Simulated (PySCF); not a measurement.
## Run report: SiClF4 (charge −1), single-point calculation

The run: single-point calculation of SiClF4, charge −1. Method and program: B3LYP/STO-3G single-point energy, IEF-PCM acetonitrile (PySCF 2.14.0).

Some settings of this run were made unusual or wrong on purpose. The geometry comes from this level: PBE0-D3(BJ)/def2-SVP.

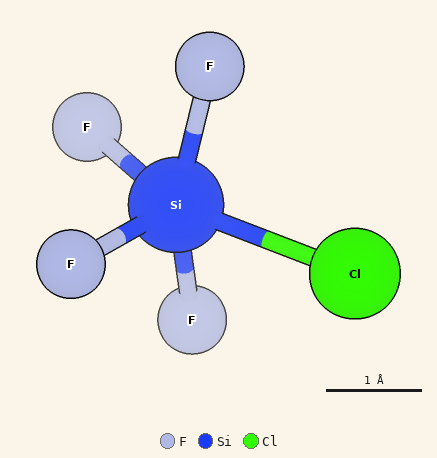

**Figure 1.** The input geometry (ball-and-stick view, seen at a tilt).

**Input**
```
{"job": {"kind": "sp", "xc": "B3LYP", "basis": "STO-3G", "solvent": "acetonitrile", "pop": false}, "charge": -1, "multiplicity": 1}
F     -0.138928    -1.650428    -0.120340
Si    -0.008851    -0.013679     0.097259
F      1.603085     0.222095     0.016477
F     -0.267440    -0.260962     1.722789
F     -0.585200     1.526908     0.291842
Cl    -0.602666     0.176066    -2.008027
```

The first line tells a small driver script what to run in PySCF; the rest is the geometry in Å.

Launch command:
```bash
OMP_NUM_THREADS=1 python <driver script> task.json out
```

**Output**
```
coarse grid: 7592 points
cycle   1  E = -1134.8582810314  dE =  2.687e-01  |g| = 7.273e-01  |ddm| = 2.969e+00
cycle   2  E = -1134.9332286572  dE = -7.495e-02  |g| = 6.289e-01  |ddm| = 2.322e+00
cycle   3  E = -1135.0797721996  dE = -1.465e-01  |g| = 3.048e-02  |ddm| = 1.132e+00
cycle   4  E = -1135.0801030819  dE = -3.309e-04  |g| = 1.728e-02  |ddm| = 1.041e-01
cycle   5  E = -1135.0802341125  dE = -1.310e-04  |g| = 1.191e-03  |ddm| = 3.526e-02
cycle   6  E = -1135.0802348392  dE = -7.268e-07  |g| = 2.947e-04  |ddm| = 3.320e-03
final grid: 70088 points
cycle   7  E = -1134.9772108913  dE = -1.541e-06  |g| = 1.044e-03  |ddm| = 6.090e-03
cycle   8  E = -1134.9772110773  dE = -1.860e-07  |g| = 7.908e-04  |ddm| = 3.125e-03
cycle   9  E = -1134.9772113129  dE = -2.356e-07  |g| = 2.486e-05  |ddm| = 1.370e-03
cycle  10  E = -1134.9772113132  dE = -3.297e-10  |g| = 7.569e-06  |ddm| = 7.533e-05
```

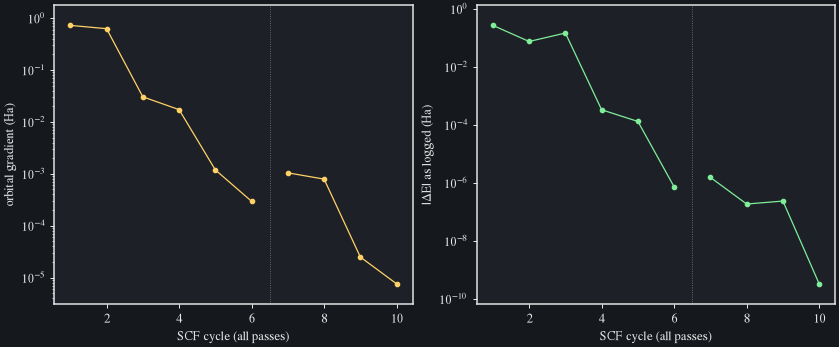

**Figure 2.** Convergence of the self-consistent field: orbital gradient and size of the energy change against the SCF cycle. The dotted line marks the change from a coarse to the final integration grid. The first 6 cycles use a coarse grid, the final grid takes over at cycle 7, and the field converges after 10 cycles in all.

```
converged SCF energy = -1134.9772113132
```

**Outcome**

```json
{"quantity": "outcome", "value": "converged"}
{"quantity": "total energy", "value": "−1134.977211 hartree"}
{"quantity": "HOMO", "value": "−1.90 eV"}
{"quantity": "LUMO", "value": "7.10 eV"}
{"quantity": "hardware", "value": "1 CPU thread, shared host"}
{"quantity": "wall time", "value": "1.1 s"}
{"quantity": "peak memory", "value": "0.41 GiB"}
```

Some settings of this run were drawn to be unusual or wrong. It converged; results that depend on the unusual settings are not reference values.

Hardware used: one thread of Arm Neoverse V1. The machine was shared with other jobs.
